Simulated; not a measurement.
# Geometry relaxation, with input and output: CH5GaO (charge +1)

- system: CH5GaO, charge +1, multiplicity 2
- method: B3LYP/def2-SVP, UKS

The geometry comes from this level: PBE0-D4/def2-TZVP. Figures and captions count atoms from 1; the log counts them from 0 in places.

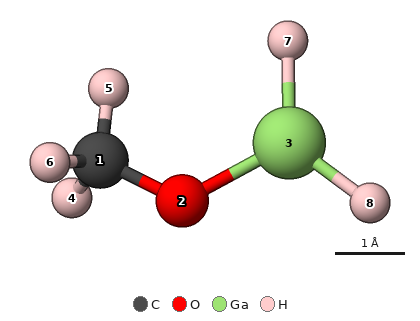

Fig. 1: The structure as given in the input (ball-and-stick view, seen at a tilt; atoms are numbered from 1 in the order of the input). Sticks mark near contacts. Bond lengths as drawn: C–H 1.10 Å, C–O 1.40 Å, Ga–H 1.55 to 1.56 Å and Ga–O 1.78 Å.

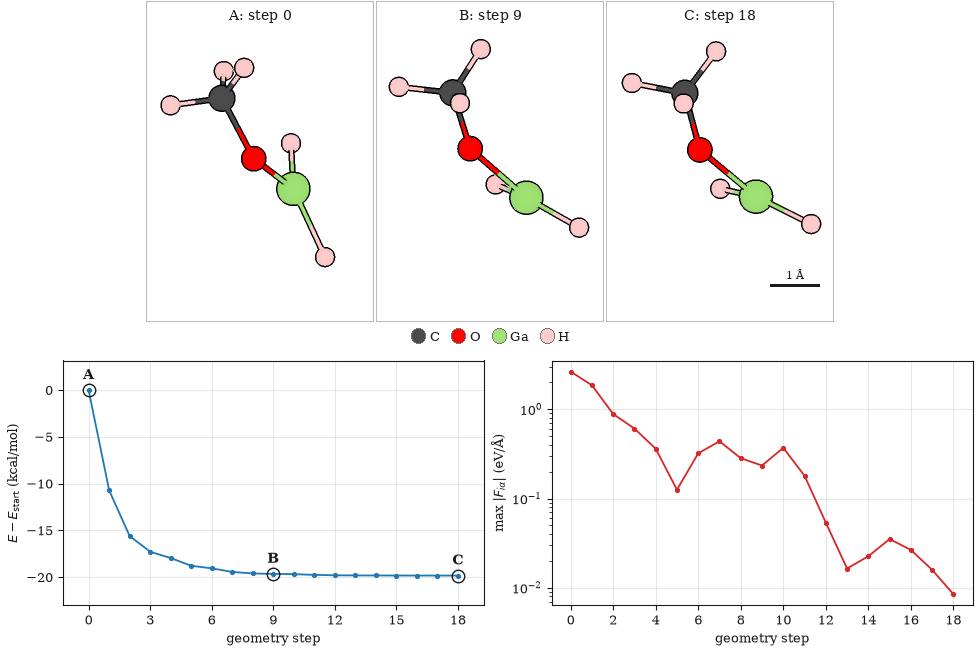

Fig. 2: Frames of the relaxation (ball-and-stick view, seen at a tilt) above the curves, on which the letters mark them (the first geometry is step 0 here and step 1 in the log).

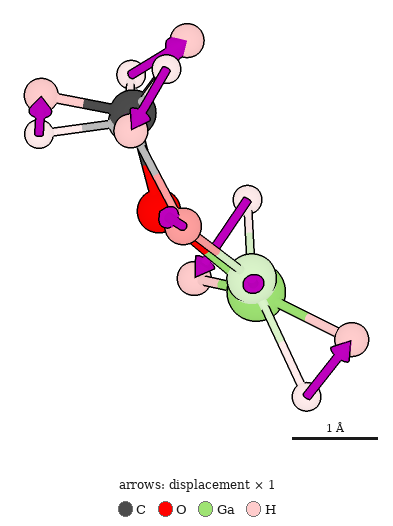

Fig. 3: Start (faint) and end (solid) with the displacements as pink arrows, at true length (ball-and-stick view, seen at a tilt). The two geometries are laid on each other by the best rigid fit. The atom that moves furthest after the best rigid fit is H7 (1.20 Å). Largest moves by element: H 1.20 Å, O 0.61 Å, Ga 0.36 Å, C 0.14 Å. Among the contacts that change: O2–Ga3 1.782 → 1.968 Å, C1–O2 1.402 → 1.361 Å, C1–H4 1.096 → 1.121 Å, Ga3–H7 1.565 → 1.543 Å. Among the angles that change: C1–O2–Ga3 123.8° → 148.4°, H7–Ga3–H8 130.3° → 152.6°, O2–Ga3–H7 115.8° → 103.7°. The energy falls by 19.8 kcal/mol in 18 geometry steps. Largest force component: 2.6 eV/Å at the start, 0.0085 eV/Å at the end. (Atoms are counted from 1 in the order of the input.)

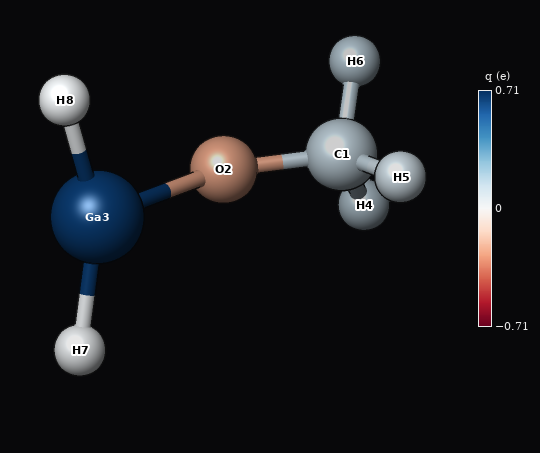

Fig. 4: Mulliken charges, as the colour of each atom (ball-and-stick view, seen at a tilt; atoms are numbered from 1 in the order of the input). By element: C +0.13, O −0.26, Ga +0.68 and H +0.03 to +0.15 e.

The input that produced these results follows, with the program's output.

Input file:
```yaml
crystal:
  periodic: [false, false, false]
  atoms:
    - {symbol: C, position_ang: [-0.616800, 0.972600, -0.422900]}
    - {symbol: O, position_ang: [-0.705300, -0.273500, 0.213500]}
    - {symbol: Ga, position_ang: [0.703200, -1.302000, 0.579300]}
    - {symbol: H, position_ang: [-1.200200, 0.962000, -1.350600]}
    - {symbol: H, position_ang: [0.414200, 1.256200, -0.676600]}
    - {symbol: H, position_ang: [-1.030600, 1.754200, 0.224300]}
    - {symbol: H, position_ang: [2.093900, -0.732800, 0.142900]}
    - {symbol: H, position_ang: [0.341700, -2.636700, 1.290100]}
basis:
  gaussian:
    orbitals: def2-SVP
total_charge: 1
hamiltonian:
  xc: {name: B3LYP}
relax: {}
magnetization:
  spin_polarized: true
  initial_magnetization: 1
```

Command:
```bash
dft run input.yaml --threads 1 --pin off --max-ram 3480MiB --events-out events.jsonl --progress --plain --runs-dir runs
```

Log:
```
The last accepted step is kept in runs//last_step.txt (removed where the run ends without a failure and the disk answers)
Functional definition: B3LYP
  name "B3LYP"
  parameter a0 = 0.2
  parameter ax = 0.72
  parameter ac = 0.81
  exchange = (1 - a0 - ax)*slater_x + ax*b88_x + a0*exact_x
  correlation = (1 - ac)*vwn_rpa_c + ac*lyp_c
919 factors; integrals over basis functions are off by at most 3.0e-4 eV
mean field evaluation 1: about -55506.5747 eV, gradient 6.4e1 eV
mean field evaluation 2: about -55317.1858 eV, gradient 1.6e2 eV
mean field evaluation 4: about -55520.0951 eV, gradient 3.5e1 eV
mean field evaluation 8: about -55525.6734 eV, gradient 4.1e-1 eV
mean field evaluation 16: about -55525.6889 eV, gradient 4.2e-3 eV
mean field evaluation 32: about -55525.7180 eV, gradient 4.1e-5 eV
mean field evaluation 64: about -55524.8263 eV, gradient 5.5e0 eV
mean field -55525.71799910 eV, -2040.5324997834 hartree, gradient 7.3e-6 eV, S^2 0.756321; 5 other end points of the search recorded, 0 dependent functions left out
the calculation of the forces begins
reference -55525.71824335 eV, -2040.5325087596 hartree; 25, 24 occupied and 60, 61 virtual orbitals, 919 factors
relax step   1: F+E_penalty+E_count = -55525.71799910 eV  Δ(F+E_penalty+E_count) = +0.000e0 eV  max|allowed force component| = 2.646e0 eV/Å  Δτ_max = 0.0000 Å  (218 SCF iters, accepted)
these checks for a lower state are left out or cut short: starts, cluster_reference, orbital_swaps, neighbouring_geometries, increment
919 factors; integrals over basis functions are off by at most 3.3e-4 eV
mean field -55526.18222162 eV, -2040.5495596464 hartree, gradient 8.9e-6 eV, S^2 0.755078; 1 other end points of the search recorded, 0 dependent functions left out
[... from here on the field's lines of each further geometry are left out, up to the last ...]
relax step   2: F+E_penalty+E_count = -55526.18222162 eV  Δ(F+E_penalty+E_count) = -4.642e-1 eV  max|allowed force component| = 1.860e0 eV/Å  Δτ_max = 0.1946 Å  (62 SCF iters, accepted)
relax step   3: F+E_penalty+E_count = -55526.39443724 eV  Δ(F+E_penalty+E_count) = -2.122e-1 eV  max|allowed force component| = 8.863e-1 eV/Å  Δτ_max = 0.1949 Å  (66 SCF iters, accepted)
relax step   4: F+E_penalty+E_count = -55526.46700439 eV  Δ(F+E_penalty+E_count) = -7.257e-2 eV  max|allowed force component| = 6.082e-1 eV/Å  Δτ_max = 0.1996 Å  (40 SCF iters, accepted)
relax step   5: F+E_penalty+E_count = -55526.49620915 eV  Δ(F+E_penalty+E_count) = -2.920e-2 eV  max|allowed force component| = 3.616e-1 eV/Å  Δτ_max = 0.1205 Å  (39 SCF iters, accepted)
relax step   6: F+E_penalty+E_count = -55526.53198800 eV  Δ(F+E_penalty+E_count) = -3.578e-2 eV  max|allowed force component| = 1.253e-1 eV/Å  Δτ_max = 0.1994 Å  (40 SCF iters, accepted)
relax step   7: F+E_penalty+E_count = -55526.54405262 eV  Δ(F+E_penalty+E_count) = -1.206e-2 eV  max|allowed force component| = 3.210e-1 eV/Å  Δτ_max = 0.1950 Å  (38 SCF iters, accepted)
relax step   8: F+E_penalty+E_count = -55526.56061062 eV  Δ(F+E_penalty+E_count) = -1.656e-2 eV  max|allowed force component| = 4.386e-1 eV/Å  Δτ_max = 0.2000 Å  (37 SCF iters, accepted)
relax step   9: F+E_penalty+E_count = -55526.56781359 eV  Δ(F+E_penalty+E_count) = -7.203e-3 eV  max|allowed force component| = 2.827e-1 eV/Å  Δτ_max = 0.0536 Å  (39 SCF iters, accepted)
relax step  10: F+E_penalty+E_count = -55526.56966721 eV  Δ(F+E_penalty+E_count) = -1.854e-3 eV  max|allowed force component| = 2.343e-1 eV/Å  Δτ_max = 0.0614 Å  (38 SCF iters, accepted)
relax step  11: F+E_penalty+E_count = -55526.57099416 eV  Δ(F+E_penalty+E_count) = -1.327e-3 eV  max|allowed force component| = 3.701e-1 eV/Å  Δτ_max = 0.0694 Å  (38 SCF iters, accepted)
relax step  12: F+E_penalty+E_count = -55526.57435705 eV  Δ(F+E_penalty+E_count) = -3.363e-3 eV  max|allowed force component| = 1.799e-1 eV/Å  Δτ_max = 0.0837 Å  (38 SCF iters, accepted)
relax step  13: F+E_penalty+E_count = -55526.57623302 eV  Δ(F+E_penalty+E_count) = -1.876e-3 eV  max|allowed force component| = 5.372e-2 eV/Å  Δτ_max = 0.0357 Å  (40 SCF iters, accepted)
relax step  14: F+E_penalty+E_count = -55526.57683914 eV  Δ(F+E_penalty+E_count) = -6.061e-4 eV  max|allowed force component| = 1.641e-2 eV/Å  Δτ_max = 0.0120 Å  (39 SCF iters, accepted)
relax step  15: F+E_penalty+E_count = -55526.57701387 eV  Δ(F+E_penalty+E_count) = -1.747e-4 eV  max|allowed force component| = 2.252e-2 eV/Å  Δτ_max = 0.0123 Å  (33 SCF iters, accepted)
relax step  16: F+E_penalty+E_count = -55526.57726594 eV  Δ(F+E_penalty+E_count) = -2.521e-4 eV  max|allowed force component| = 3.508e-2 eV/Å  Δτ_max = 0.0296 Å  (40 SCF iters, accepted)
relax step  17: F+E_penalty+E_count = -55526.57737296 eV  Δ(F+E_penalty+E_count) = -1.070e-4 eV  max|allowed force component| = 2.653e-2 eV/Å  Δτ_max = 0.0148 Å  (33 SCF iters, accepted)
relax step  18: F+E_penalty+E_count = -55526.57744648 eV  Δ(F+E_penalty+E_count) = -7.351e-5 eV  max|allowed force component| = 1.586e-2 eV/Å  Δτ_max = 0.0150 Å  (33 SCF iters, accepted)
the calculation of the forces begins
reference -55526.57771302 eV, -2040.5640936873 hartree; 25, 24 occupied and 60, 61 virtual orbitals, 919 factors
relax step  19: F+E_penalty+E_count = -55526.57745650 eV  Δ(F+E_penalty+E_count) = -1.003e-5 eV  max|allowed force component| = 8.477e-3 eV/Å  Δτ_max = 0.0055 Å  (34 SCF iters, accepted)
919 factors; integrals over basis functions are off by at most 4.5e-4 eV
mean field evaluation 224: about -55526.5775 eV, gradient 3.2e-5 eV
mean field -55526.57745650 eV, -2040.5640842605 hartree, gradient 1.2e-5 eV, S^2 0.754472; 3 other end points of the search recorded, 0 dependent functions left out
the calculation of the forces begins
reference -55526.57771302 eV, -2040.5640936873 hartree; 25, 24 occupied and 60, 61 virtual orbitals, 919 factors
Total energy: -55526.57771302 eV, -2040.5640936873 hartree
Atom 0 at    -0.649693     1.076740    -0.356575 Å, force    -0.002093    -0.000933     0.008477 eV/Å
Atom 1 at    -0.278176    -0.223520    -0.201071 Å, force     0.001925    -0.003570    -0.005801 eV/Å
Atom 2 at     0.990027    -1.525802     0.551875 Å, force    -0.002754    -0.003825    -0.001516 eV/Å
Atom 3 at    -0.763861     1.269354    -1.454976 Å, force     0.002644    -0.002462    -0.005561 eV/Å
Atom 4 at     0.001602     1.814001     0.134299 Å, force     0.001985     0.005861    -0.000410 eV/Å
Atom 5 at    -1.719383     1.166075    -0.033679 Å, force    -0.001438     0.000079     0.002605 eV/Å
Atom 6 at     2.038850    -1.702848    -0.565360 Å, force    -0.001635     0.003384     0.002201 eV/Å
Atom 7 at     0.380735    -1.873999     1.925486 Å, force     0.001366     0.001466     0.000005 eV/Å
Dipole moment:    -0.204837     0.490772    -0.102922 e Å
```

Trajectory as extended XYZ (Å, eV, eV/Å), 13 of the 19 frames kept, from step=1 to step=19:
```
8
Properties=species:S:1:pos:R:3:forces:R:3 step=1 energy=-55525.71800
C    -0.6168    0.9726   -0.4229    0.7584  -0.8910  -0.1451
O    -0.7053   -0.2735    0.2135   -1.8250   2.6461  -1.6641
Ga    0.7032   -1.3020    0.5793    2.4989  -2.5884   1.2765
H    -1.2002    0.9620   -1.3506   -0.7910  -0.0570  -0.1076
H     0.4142    1.2562   -0.6766    0.2455   0.0296   0.3756
H    -1.0306    1.7542    0.2243   -0.6181   0.5107   0.4827
H     2.0939   -0.7328    0.1429   -0.1522   0.1873  -0.3109
H     0.3417   -2.6367    1.2901   -0.1166   0.1625   0.0928
8
Properties=species:S:1:pos:R:3:forces:R:3 step=3 energy=-55526.39444
C    -0.5991    1.0073   -0.4809   -0.0921  -0.4239   0.2529
O    -0.5847   -0.3217   -0.0922   -0.2868   0.8863  -0.2977
Ga    0.8389   -1.4791    0.6153    0.3827  -0.4237   0.5283
H    -1.2329    1.1162   -1.3852    0.1215   0.0738   0.0791
H     0.4200    1.4501   -0.5408   -0.2910  -0.0281   0.0400
H    -1.1652    1.5844    0.3271    0.1750  -0.2658  -0.2196
H     2.0842   -0.8156   -0.0509   -0.1088  -0.2008  -0.0169
H     0.2389   -2.5416    1.6076    0.0995   0.3822  -0.3662
8
Properties=species:S:1:pos:R:3:forces:R:3 step=4 energy=-55526.46700
C    -0.6217    0.9905   -0.4688    0.1965   0.6082  -0.1828
O    -0.5602   -0.3320   -0.1814    0.0660  -0.1128   0.0518
Ga    0.8972   -1.4696    0.6290   -0.0108  -0.2044   0.1150
H    -1.1885    1.1912   -1.4031   -0.0682  -0.1527   0.1405
H     0.3632    1.5100   -0.4449   -0.1955  -0.1190   0.1146
H    -1.2452    1.4869    0.3435    0.0285  -0.1677  -0.1065
H     2.1517   -0.9811   -0.1398   -0.0754  -0.0470   0.0113
H     0.2036   -2.3960    1.6654    0.0589   0.1953  -0.1439
8
Properties=species:S:1:pos:R:3:forces:R:3 step=5 energy=-55526.49621
C    -0.6193    1.0051   -0.4670    0.0385   0.3616   0.0932
O    -0.5052   -0.3278   -0.2135    0.1620   0.0790   0.0398
Ga    0.9274   -1.4921    0.6228   -0.0907  -0.0012  -0.0339
H    -1.1785    1.1940   -1.4069    0.0387  -0.0835   0.0687
H     0.3310    1.5804   -0.3738   -0.2323  -0.1919  -0.0040
H    -1.3070    1.4306    0.3363    0.0853  -0.1711  -0.1433
H     2.1765   -1.0845   -0.1964   -0.0520  -0.0662   0.0278
H     0.1752   -2.3058    1.6985    0.0504   0.0734  -0.0482
8
Properties=species:S:1:pos:R:3:forces:R:3 step=7 energy=-55526.54405
C    -0.6312    1.0762   -0.4371   -0.0154  -0.1511   0.1988
O    -0.2951   -0.2361   -0.2035   -0.0865   0.3185   0.0512
Ga    0.9666   -1.5147    0.6162    0.0832  -0.0672  -0.2562
H    -1.0594    1.1718   -1.4588    0.0997   0.0931   0.1371
H     0.1786    1.7935   -0.1756   -0.2976  -0.1570  -0.1052
H    -1.5216    1.2957    0.2454    0.3210  -0.1170  -0.2245
H     2.1705   -1.4288   -0.3738   -0.1572  -0.0080   0.1955
H     0.1918   -2.1576    1.7872    0.0528   0.0887   0.0034
8
Properties=species:S:1:pos:R:3:forces:R:3 step=9 energy=-55526.56781
C    -0.6298    1.0849   -0.4037   -0.1060  -0.2827   0.0174
O    -0.2403   -0.2067   -0.1930   -0.0796   0.1549  -0.1450
Ga    0.9790   -1.5384    0.5704   -0.0059  -0.0091   0.0338
H    -0.9367    1.2342   -1.4622    0.0645  -0.0789  -0.0499
H     0.0595    1.8361   -0.0184    0.2665   0.2480   0.0782
H    -1.6184    1.1985    0.1148   -0.1537  -0.0332   0.0790
H     2.1181   -1.6100   -0.4666    0.0087  -0.0024  -0.0177
H     0.2687   -1.9986    1.8588    0.0055   0.0034   0.0042
8
Properties=species:S:1:pos:R:3:forces:R:3 step=10 energy=-55526.56967
C    -0.6331    1.0869   -0.3946   -0.0029  -0.0028   0.2343
O    -0.2375   -0.2056   -0.2091   -0.0623   0.0778  -0.0809
Ga    0.9654   -1.5555    0.5507    0.1037   0.0927   0.0907
H    -0.9006    1.2445   -1.4644    0.0277  -0.0026  -0.0084
H     0.0532    1.8444    0.0253   -0.1032  -0.0929  -0.0961
H    -1.6509    1.1713    0.0928    0.1203  -0.0011  -0.0676
H     2.1099   -1.6368   -0.4859   -0.0726  -0.0428   0.0016
H     0.2936   -1.9492    1.8854   -0.0108  -0.0284  -0.0737
8
Properties=species:S:1:pos:R:3:forces:R:3 step=11 energy=-55526.57099
C    -0.6404    1.0719   -0.3702    0.0711  -0.0192  -0.3701
O    -0.2793   -0.2368   -0.2548    0.0047  -0.0346   0.1829
Ga    0.9816   -1.5168    0.5630    0.0160  -0.0003  -0.0948
H    -0.8687    1.2606   -1.4524   -0.0424   0.0338   0.1325
H     0.0718    1.8004    0.0414   -0.0022  -0.0033   0.1096
H    -1.6609    1.1722    0.0828   -0.0529   0.0222   0.0050
H     2.0963   -1.6345   -0.4952    0.0216  -0.0159   0.0055
H     0.2999   -1.9169    1.8854   -0.0160   0.0172   0.0294
8
Properties=species:S:1:pos:R:3:forces:R:3 step=13 energy=-55526.57623
C    -0.6400    1.0783   -0.3739   -0.0137  -0.0349   0.0537
O    -0.2643   -0.2218   -0.2230   -0.0069   0.0008  -0.0311
Ga    0.9818   -1.5327    0.5510    0.0396   0.0333   0.0053
H    -0.8464    1.2677   -1.4551    0.0196  -0.0063  -0.0333
H     0.0368    1.8157    0.0799    0.0084   0.0270  -0.0034
H    -1.6816    1.1658    0.0394   -0.0041   0.0029   0.0079
H     2.0870   -1.6764   -0.5170   -0.0310  -0.0070  -0.0003
H     0.3268   -1.8965    1.8987   -0.0121  -0.0159   0.0011
8
Properties=species:S:1:pos:R:3:forces:R:3 step=15 energy=-55526.57701
C    -0.6422    1.0760   -0.3681   -0.0225   0.0062   0.0121
O    -0.2685   -0.2252   -0.2251    0.0047   0.0023   0.0055
Ga    0.9881   -1.5245    0.5537   -0.0043  -0.0051  -0.0031
H    -0.8231    1.2707   -1.4550    0.0057   0.0002   0.0032
H     0.0285    1.8130    0.0977   -0.0061  -0.0082  -0.0061
H    -1.6926    1.1623    0.0228    0.0194   0.0008  -0.0118
H     2.0720   -1.6868   -0.5316   -0.0022   0.0021   0.0017
H     0.3380   -1.8854    1.9056    0.0054   0.0018  -0.0015
8
Properties=species:S:1:pos:R:3:forces:R:3 step=16 energy=-55526.57727
C    -0.6453    1.0751   -0.3624   -0.0351   0.0236   0.0045
O    -0.2727   -0.2261   -0.2199    0.0058  -0.0001   0.0097
Ga    0.9896   -1.5240    0.5524   -0.0107  -0.0077   0.0041
H    -0.7937    1.2741   -1.4551    0.0015  -0.0022   0.0183
H     0.0146    1.8113    0.1200   -0.0035  -0.0153  -0.0097
H    -1.7064    1.1609   -0.0033    0.0314  -0.0038  -0.0192
H     2.0554   -1.6983   -0.5484    0.0036   0.0019   0.0002
H     0.3585   -1.8731    1.9167    0.0069   0.0035  -0.0079
8
Properties=species:S:1:pos:R:3:forces:R:3 step=17 energy=-55526.57737
C    -0.6472    1.0751   -0.3598   -0.0265   0.0200  -0.0010
O    -0.2754   -0.2261   -0.2147    0.0034  -0.0027   0.0086
Ga    0.9900   -1.5241    0.5522   -0.0089  -0.0073   0.0002
H    -0.7797    1.2742   -1.4549    0.0003  -0.0037   0.0142
H     0.0084    1.8108    0.1286    0.0033  -0.0064  -0.0044
H    -1.7124    1.1623   -0.0167    0.0199  -0.0055  -0.0134
H     2.0473   -1.7015   -0.5562    0.0044   0.0022   0.0003
H     0.3690   -1.8707    1.9215    0.0042   0.0035  -0.0046
8
Properties=species:S:1:pos:R:3:forces:R:3 step=19 energy=-55526.57746
C    -0.6497    1.0767   -0.3566   -0.0021  -0.0009   0.0085
O    -0.2782   -0.2235   -0.2011    0.0019  -0.0036  -0.0058
Ga    0.9900   -1.5258    0.5519   -0.0028  -0.0038  -0.0015
H    -0.7639    1.2694   -1.4550    0.0026  -0.0025  -0.0056
H     0.0016    1.8140    0.1343    0.0020   0.0059  -0.0004
H    -1.7194    1.1661   -0.0337   -0.0014   0.0001   0.0026
H     2.0389   -1.7028   -0.5654   -0.0016   0.0034   0.0022
H     0.3807   -1.8740    1.9255    0.0014   0.0015   0.0000
```

Key numbers:

- outcome: converged
- total energy: −2040.564094 hartree
- basis functions: 85
- largest force: 0.009 eV/Å
- ⟨S²⟩: 0.754
- SCF solution under orbital rotations: stable
- hardware: 1 thread of AMD EPYC (Zen 5), 64 GiB of memory available, shared host
- wall time: 55 s
- peak memory: 0.26 GiB
